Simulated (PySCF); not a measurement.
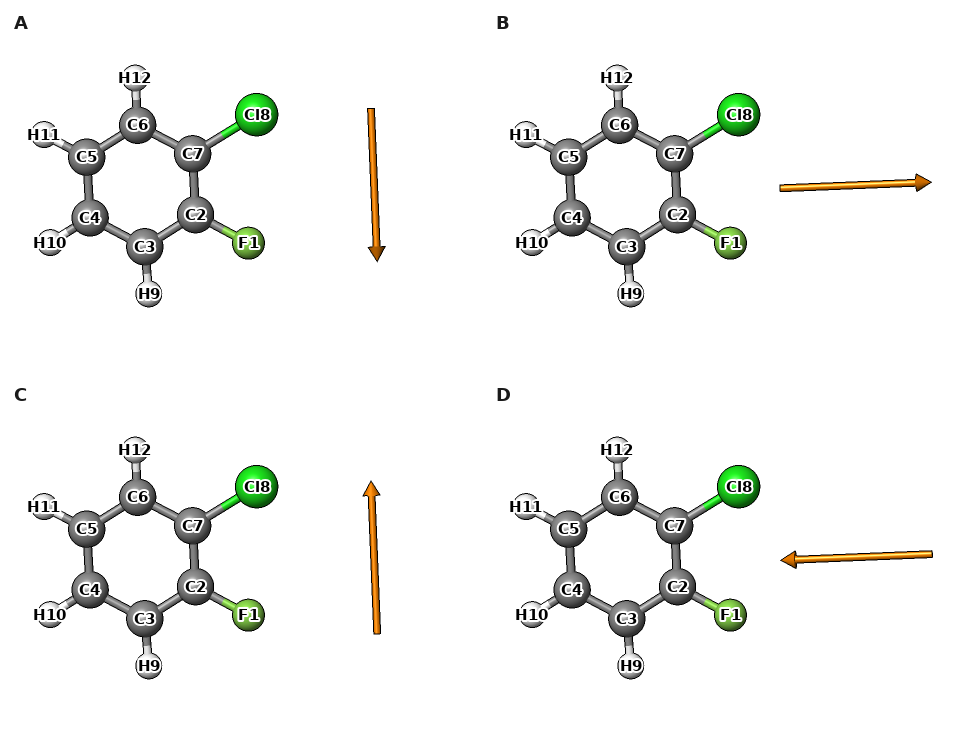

The same molecule four times, each with an arrow. Computed geometry: GFN2-xTB optimisation. No frequency run is at hand to confirm it as a minimum. Level of theory: PBE0/pcSseg-1, gas phase (PySCF 2.14.0).

Which arrow points along the dipole moment, from the negative to the positive end?

D. The dipole moment is 2.62 D; it points from the side of Cl8 to the side of H10, H11 (the outermost atoms at the two ends).

Timing: the PBE0/pcSseg-1 NMR shielding run behind this (12 atoms in its input) took 21 s of wall time on one thread of Intel Xeon at 2.3 GHz, with a peak memory of 0.98 GiB. The host was shared with other jobs.
